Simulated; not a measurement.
ZrHCl3OF: geometry relaxation

The run: geometry relaxation of ZrHCl3OF, multiplicity 2. Method and program: UHF/def2-SVP.

The input holds or restrains some coordinates. It belongs to a series of runs on one base structure; here: pulled along the bonds that form and break, towards end B.

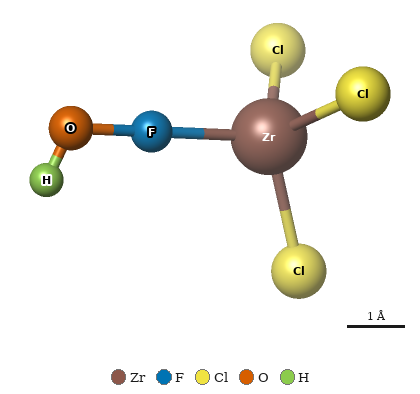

Fig. 1: The input geometry (ball-and-stick view, seen at a tilt). Sticks mark near contacts. Bond lengths as drawn: Cl–Zr 2.52 Å, F–O 1.53 Å, F–Zr 2.23 Å and H–O 1.01 Å.

## Key numbers

- outcome: converged under the restraints of the input
- total energy: −43522.9168 eV
- mean-field energy: −43522.9168 eV
- ⟨S²⟩: 0.755
- largest force (length of the vector) at the end, held atoms and coordinates included: 2.542 eV/Å
- hardware: 4 threads of Arm Neoverse V1, 24 GiB of memory available, shared host
- wall time: 48 s (CPU time 3 min)
- peak memory: 0.57 GiB

## The input
```yaml
crystal:
  periodic: [false, false, false]
  atoms:
    - { symbol: Zr, position_ang: [0.0, 0.0, 0.0] }
    - { symbol: F, position_ang: [0.0, 0.0, 2.23] }
    - { symbol: Cl, position_ang: [2.3764, 0.0, -0.8392] }
    - { symbol: Cl, position_ang: [-1.1869, 2.0563, -0.8392] }
    - { symbol: Cl, position_ang: [-1.1869, -2.0563, -0.8392] }
    - { symbol: O, position_ang: [0.0, 0.0, 3.76] }
    - { symbol: H, position_ang: [-0.5144, -0.8011, 4.0971] }
magnetization:
  spin_polarized: true
  initial_magnetization: 1
basis:
  gaussian: { orbitals: def2-SVP }
hamiltonian:
  xc: hf
relax:
  f_tol: 0.15
  max_steps: 25
  restrain:
    - { distance: [1, 5], at: 1.23, k: 30.0 }
    - { distance: [0, 1], at: 3.18, k: 30.0 }
output:
  orbitals: {}
```

Launched with:
```bash
dft run input.yaml --threads 4 --pin off --max-ram 5120MiB --backend cpu --events-out ev --progress --plain --runs-dir out
```

## Log
```
The last accepted step is kept in [file] (removed where the run ends without a failure and the disk answers)
Engine: dft, aarch64-unknown-linux-gnu
Functional definition: HF
  exchange = exact_x
  correlation = 0
1187 factors; integrals over basis functions are off by at most 3.7e-4 eV
mean field evaluation 1: about -43515.0414 eV, gradient 3.4e1 eV
mean field evaluation 2: about -43515.1977 eV, gradient 3.4e1 eV
mean field evaluation 4: about -43522.1020 eV, gradient 4.3e0 eV
mean field evaluation 8: about -43522.4115 eV, gradient 5.9e-1 eV
mean field evaluation 16: about -43522.4207 eV, gradient 6.3e-4 eV
mean field evaluation 32: about -43518.1964 eV, gradient 2.5e1 eV
mean field evaluation 64: about -43520.8409 eV, gradient 1.0e0 eV
mean field evaluation 96: about -43521.3981 eV, gradient 9.0e-1 eV
mean field evaluation 128: about -43520.6280 eV, gradient 5.7e-1 eV
mean field evaluation 160: about -43521.0839 eV, gradient 1.5e0 eV
mean field evaluation 192: about -43521.5297 eV, gradient 1.3e-2 eV
mean field evaluation 224: about -43520.9354 eV, gradient 1.4e-1 eV
mean field -43522.42070307 eV, -1599.4194602814 hartree, gradient 4.0e-5 eV, S^2 0.772817; 4 other end points of the search recorded, 0 dependent functions left out
the calculation of the forces begins
reference -43522.42070307 eV, -1599.4194602814 hartree; 41, 40 occupied and 77, 78 virtual orbitals, 1187 factors
relax step   1: F+E_penalty+E_count = -43522.42070307 eV  Δ(F+E_penalty+E_count) = +0.000e0 eV  max|allowed force component| = 1.591e1 eV/Å  E_restraint = 14.88750000 eV  max|allowed force component, restraints' pulls added| = 2.694e1 eV/Å  Δτ_max = 0.0000 Å  (743 SCF iters, accepted)
  distance F 1 - O 5 = 1.5300 Å
  distance Zr 0 - F 1 = 2.2300 Å
these checks for a lower state are left out or cut short: starts, cluster_reference, orbital_swaps, neighbouring_geometries, increment
1187 factors; integrals over basis functions are off by at most 4.0e-4 eV
mean field evaluation 256: about -43520.6593 eV, gradient 9.7e0 eV
mean field evaluation 288: about -43522.3848 eV, gradient 7.9e-1 eV
mean field -43522.45972980 eV, -1599.4208944875 hartree, gradient 2.6e-5 eV, S^2 0.999554; 1 other end points of the search recorded, 0 dependent functions left out
[... from here on the field's lines of each further geometry are left out, up to the last ...]
relax step   2: F+E_penalty+E_count = -43522.45972980 eV  Δ(F+E_penalty+E_count) = -3.903e-2 eV  max|allowed force component| = 2.389e0 eV/Å  E_restraint = 7.44348470 eV  max|allowed force component, restraints' pulls added| = 2.616e1 eV/Å  Δτ_max = 0.1939 Å  (187 SCF iters, accepted)
relax step   3: F+E_penalty+E_count = -43522.58079574 eV  Δ(F+E_penalty+E_count) = -1.211e-1 eV  max|allowed force component| = 5.227e0 eV/Å  E_restraint = 1.36959927 eV  max|allowed force component, restraints' pulls added| = 9.910e0 eV/Å  Δτ_max = 0.1902 Å  (74 SCF iters, accepted)
relax step   4: F+E_penalty+E_count = -43522.68501284 eV  Δ(F+E_penalty+E_count) = -1.042e-1 eV  max|allowed force component| = 4.828e0 eV/Å  E_restraint = 0.07345442 eV  max|allowed force component, restraints' pulls added| = 3.351e0 eV/Å  Δτ_max = 0.1944 Å  (69 SCF iters, accepted)
relax step   5: F+E_penalty+E_count = -43522.93956751 eV  Δ(F+E_penalty+E_count) = -2.546e-1 eV  max|allowed force component| = 1.364e0 eV/Å  E_restraint = 0.18026748 eV  max|allowed force component, restraints' pulls added| = 1.947e0 eV/Å  Δτ_max = 0.1939 Å  (76 SCF iters, accepted)
relax step   6: F+E_penalty+E_count = -43522.93711561 eV  Δ(F+E_penalty+E_count) = +2.452e-3 eV  max|allowed force component| = 1.634e0 eV/Å  E_restraint = 0.15888763 eV  max|allowed force component, restraints' pulls added| = 1.432e0 eV/Å  Δτ_max = 0.0255 Å  (79 SCF iters, accepted)
relax step   7: F+E_penalty+E_count = -43522.90870887 eV  Δ(F+E_penalty+E_count) = +2.841e-2 eV  max|allowed force component| = 2.472e0 eV/Å  E_restraint = 0.11655714 eV  max|allowed force component, restraints' pulls added| = 6.892e-1 eV/Å  Δτ_max = 0.0425 Å  (74 SCF iters, accepted)
relax step   8: F+E_penalty+E_count = -43522.92531274 eV  Δ(F+E_penalty+E_count) = -1.660e-2 eV  max|allowed force component| = 2.245e0 eV/Å  E_restraint = 0.12278844 eV  max|allowed force component, restraints' pulls added| = 3.565e-1 eV/Å  Δτ_max = 0.0761 Å  (74 SCF iters, accepted)
the calculation of the forces begins
reference -43522.91677010 eV, -1599.4376904087 hartree; 41, 40 occupied and 77, 78 virtual orbitals, 1187 factors
relax step   9: F+E_penalty+E_count = -43522.91677010 eV  Δ(F+E_penalty+E_count) = +8.543e-3 eV  max|allowed force component| = 2.367e0 eV/Å  E_restraint = 0.10814285 eV  max|allowed force component, restraints' pulls added| = 3.183e-2 eV/Å  Δτ_max = 0.1021 Å  (73 SCF iters, accepted)
  distance F 1 - O 5 = 1.3149 Å
  distance Zr 0 - F 1 = 3.1812 Å
1187 factors; integrals over basis functions are off by at most 5.6e-4 eV
mean field evaluation 384: about -43522.8504 eV, gradient 7.4e-1 eV
mean field evaluation 416: about -43522.2543 eV, gradient 2.6e-1 eV
mean field evaluation 448: about -43522.2456 eV, gradient 6.5e-1 eV
```

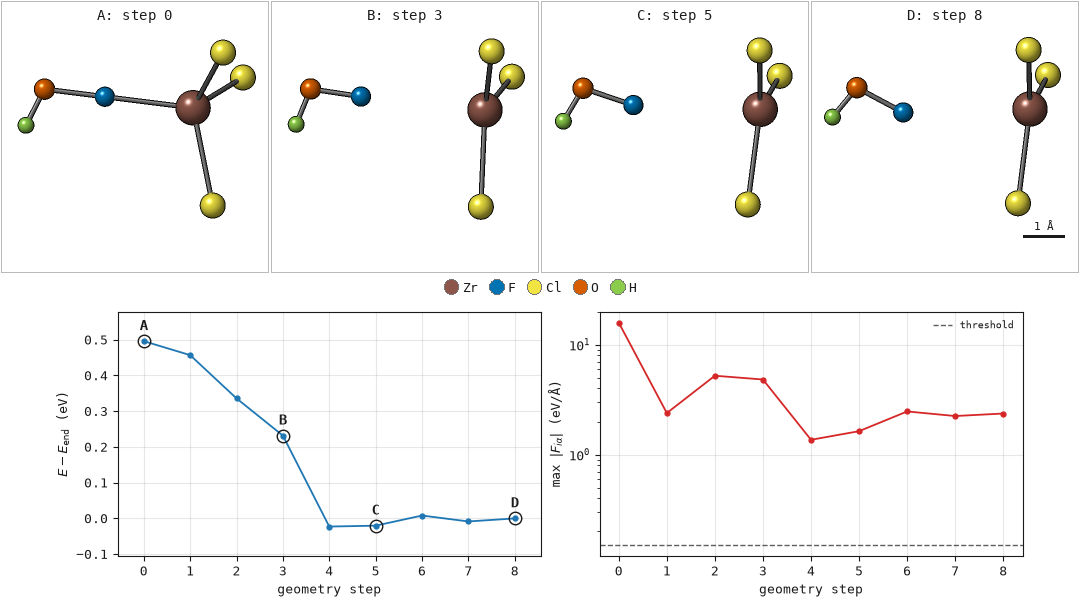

Fig. 2: Frames of the restrained relaxation (ball-and-stick view, seen at a tilt) above the curves, on which the letters mark them (the first geometry is step 0 here and step 1 in the log).

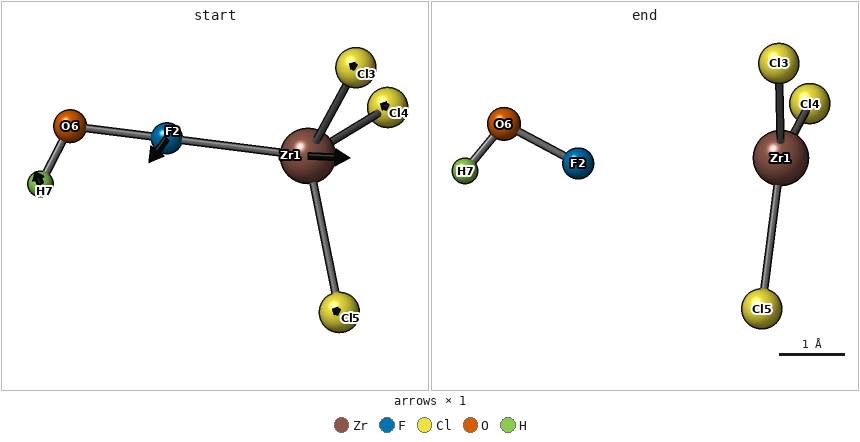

Fig. 3: Before (left) and after (right) the restrained relaxation, at one scale (ball-and-stick view, seen at a tilt). The black arrows give the displacements, at true length. The energy falls by 0.496 eV in 8 geometry steps. Largest force component: 16 eV/Å at the start, 2.4 eV/Å at the end. The largest move after the best rigid fit is that of Zr1, 0.68 Å. By element the largest moves are Zr 0.68 Å, F 0.49 Å, H 0.23 Å, Cl 0.14 Å, O 0.08 Å. Among the contacts that change: Zr1–F2 2.230 → 3.181 Å, F2–O6 1.530 → 1.315 Å, Zr1–Cl3 2.520 → 2.382 Å, O6–H7 1.010 → 0.951 Å. Bonds break: Zr1–F2 (2.23 → 3.18 Å). Among the angles that change: Cl3–Zr1–Cl4 109.5° → 120.3°, F2–O6–H7 109.5° → 101.9°. (Atoms are counted from 1 in the order of the input.)

```
mean field -43522.91677010 eV, -1599.4376904087 hartree, gradient 2.1e-5 eV, S^2 0.754838; 3 other end points of the search recorded, 0 dependent functions left out
the calculation of the forces begins
reference -43522.91677010 eV, -1599.4376904087 hartree; 41, 40 occupied and 77, 78 virtual orbitals, 1187 factors
Total energy: -43522.91677010 eV, -1599.4376904087 hartree
Atom 0 at     0.028770     0.035513    -0.674409 Å, force     0.004199     0.007514    -0.044601 eV/Å
Atom 1 at    -0.253551    -0.333786     2.472596 Å, force    -0.603960    -0.705635    -2.366565 eV/Å
Atom 2 at     2.410362     0.031764    -0.726835 Å, force    -0.000296     0.003037     0.005805 eV/Å
Atom 3 at    -1.171098     2.093404    -0.710316 Å, force     0.003606     0.002012     0.004929 eV/Å
Atom 4 at    -1.162456    -2.030304    -0.707189 Å, force    -0.000987    -0.003140     0.003189 eV/Å
Atom 5 at     0.053463     0.023937     3.700090 Å, force     0.590271     0.687701     2.365411 eV/Å
Atom 6 at    -0.417290    -0.621629     4.215563 Å, force     0.007167     0.008511     0.031832 eV/Å
Dipole moment:    -0.159684    -0.227071     0.551514 e Å
```

## Trajectory as extended XYZ (Å, eV, eV/Å), 9 frames, from step=1 to step=9
```
7
Properties=species:S:1:pos:R:3:forces:R:3 step=1 energy=-43522.42070
Zr    0.0000    0.0000    0.0000    0.0926   0.1209   1.5554
F     0.0000    0.0000    2.2300   -0.2535  -0.3940 -15.9140
Cl    2.3764    0.0000   -0.8392   -2.3365  -0.0093   0.8505
Cl   -1.1869    2.0563   -0.8392    1.1512  -2.0155   0.8472
Cl   -1.1869   -2.0563   -0.8392    1.1373   1.9729   0.8614
O     0.0000    0.0000    3.7600   -1.0658  -1.6597  13.1543
H    -0.5144   -0.8011    4.0971    1.2746   1.9847  -1.3548
7
Properties=species:S:1:pos:R:3:forces:R:3 step=2 energy=-43522.45973
Zr    0.0010    0.0014   -0.1939    0.0603   0.0665  -1.3303
F    -0.0015   -0.0024    2.3344   -0.2946  -0.4582  -1.4112
Cl    2.3528   -0.0001   -0.8322   -0.6921  -0.0122   0.4432
Cl   -1.1753    2.0359   -0.8322    0.3257  -0.5914   0.4391
Cl   -1.1754   -2.0363   -0.8319    0.3308   0.5758   0.4563
O    -0.0024   -0.0038    3.8319   -0.2051  -0.3200   2.3885
H    -0.5110   -0.7958    4.0934    0.4750   0.7395  -0.9856
7
Properties=species:S:1:pos:R:3:forces:R:3 step=3 energy=-43522.58080
Zr    0.0018    0.0023   -0.3579    0.0427   0.0424  -0.9826
F    -0.0059   -0.0091    2.5245   -0.2189  -0.3409  -4.2688
Cl    2.3482   -0.0002   -0.8283   -0.0698  -0.0098   0.2302
Cl   -1.1732    2.0321   -0.8284    0.0182  -0.0534   0.2279
Cl   -1.1732   -2.0325   -0.8279    0.0298   0.0539   0.2538
O    -0.0035   -0.0055    3.8069   -0.2550  -0.3975   5.2270
H    -0.5061   -0.7881    4.0807    0.4531   0.7053  -0.6875
7
Properties=species:S:1:pos:R:3:forces:R:3 step=4 energy=-43522.68501
Zr    0.0079    0.0111   -0.5521   -0.0088  -0.0165  -0.5703
F    -0.0210   -0.0321    2.5778   -0.0723  -0.1091  -4.8183
Cl    2.4236   -0.0024   -0.8065   -0.6796   0.0038   0.1644
Cl   -1.2127    2.0958   -0.8062    0.3434  -0.5862   0.1649
Cl   -1.2055   -2.0880   -0.7962    0.3599   0.6226   0.1887
O    -0.0033   -0.0054    3.8567    0.0318   0.0457   4.8284
H    -0.5008   -0.7801    4.0960    0.0256   0.0396   0.0422
7
Properties=species:S:1:pos:R:3:forces:R:3 step=5 energy=-43522.93957
Zr    0.0249    0.0369   -0.6741   -0.0539  -0.0828  -0.1055
F    -0.1221   -0.1780    2.4998   -0.1802  -0.2534  -1.1526
Cl    2.4279    0.0091   -0.7721   -0.3572   0.0211   0.0311
Cl   -1.2032    2.1030   -0.7699    0.2003  -0.3016   0.0308
Cl   -1.1834   -2.0525   -0.7106    0.2169   0.3730   0.0299
O     0.0159    0.0100    3.8189    0.0666   0.0790   1.3644
H    -0.4718   -0.7297    4.1776    0.1075   0.1648  -0.1981
7
Properties=species:S:1:pos:R:3:forces:R:3 step=6 energy=-43522.93712
Zr    0.0238    0.0347   -0.6815   -0.0433  -0.0681  -0.0702
F    -0.1337   -0.1985    2.4901   -0.2289  -0.3222  -1.4725
Cl    2.4235    0.0120   -0.7549   -0.2962   0.0168   0.0177
Cl   -1.1989    2.1001   -0.7507    0.1651  -0.2493   0.0170
Cl   -1.1818   -2.0505   -0.7075    0.1804   0.3100   0.0175
O     0.0203    0.0144    3.7968    0.1719   0.2351   1.6343
H    -0.4651   -0.7132    4.1771    0.0510   0.0776  -0.1440
7
Properties=species:S:1:pos:R:3:forces:R:3 step=7 energy=-43522.90871
Zr    0.0146    0.0183   -0.6523    0.0166   0.0144  -0.1183
F    -0.1421   -0.1984    2.4973   -0.3131  -0.3822  -2.4717
Cl    2.3908    0.0189   -0.7389    0.0723  -0.0045   0.0230
Cl   -1.1769    2.0740   -0.7322   -0.0438   0.0665   0.0225
Cl   -1.1745   -2.0425   -0.7486   -0.0364  -0.0627   0.0303
O     0.0344    0.0202    3.7830    0.4759   0.6195   2.2508
H    -0.4581   -0.6916    4.1611   -0.1716  -0.2511   0.2634
7
Properties=species:S:1:pos:R:3:forces:R:3 step=8 energy=-43522.92531
Zr    0.0265    0.0345   -0.6797   -0.0210  -0.0359  -0.0531
F    -0.1968   -0.2501    2.4869   -0.4169  -0.4277  -2.2043
Cl    2.4042    0.0210   -0.7417    0.0572   0.0103   0.0077
Cl   -1.1818    2.0827   -0.7333   -0.0190   0.0555   0.0067
Cl   -1.1643   -2.0301   -0.7108   -0.0108  -0.0205   0.0099
O     0.0541    0.0111    3.7564    0.2731   0.2391   2.2455
H    -0.4536   -0.6702    4.1917    0.1374   0.1792  -0.0122
7
Properties=species:S:1:pos:R:3:forces:R:3 step=9 energy=-43522.91677
Zr    0.0288    0.0355   -0.6744    0.0042   0.0075  -0.0446
F    -0.2536   -0.3338    2.4726   -0.6040  -0.7056  -2.3666
Cl    2.4104    0.0318   -0.7268   -0.0003   0.0030   0.0058
Cl   -1.1711    2.0934   -0.7103    0.0036   0.0020   0.0049
Cl   -1.1625   -2.0303   -0.7072   -0.0010  -0.0031   0.0032
O     0.0535    0.0239    3.7001    0.5903   0.6877   2.3654
H    -0.4173   -0.6216    4.2156    0.0072   0.0085   0.0318
```

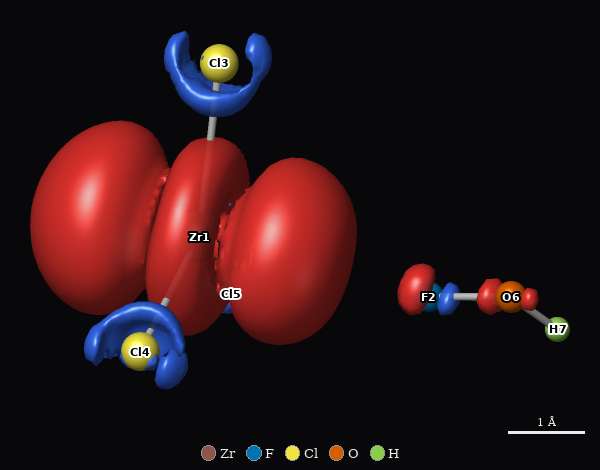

Fig. 4: Isosurfaces of the spin density at +0.01 (red) and −0.01 e/Å³ (blue), seen at an oblique angle. The unpaired spin (1 electron) lies mostly on Zr1 (about 1.0), in electrons by Hirshfeld's partition.

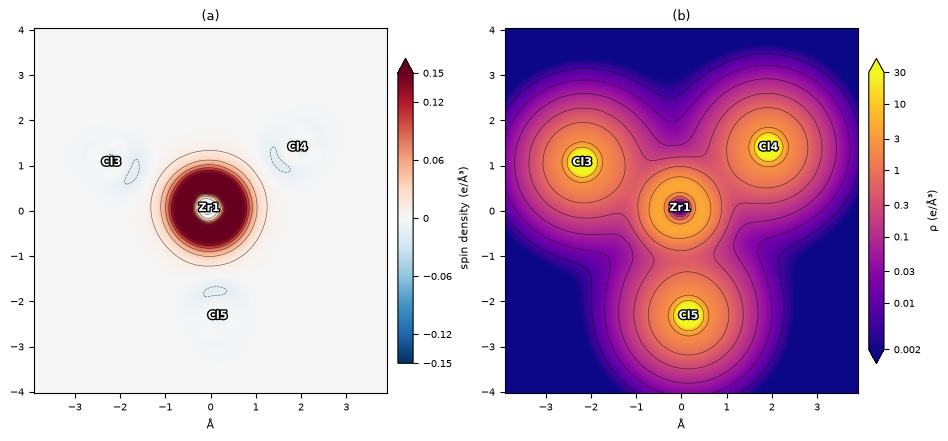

Fig. 5: (a) spin density; (b) electron density on the plane of atoms Cl3, Zr1 and Cl5. Atoms in the plane: Zr and Cl. Zr–Cl (2.38 Å): ρ is about 0.54 e/Å³ halfway. The unpaired spin (1 electron) lies mostly on Zr1 (about 1.0), in electrons by Hirshfeld's partition.
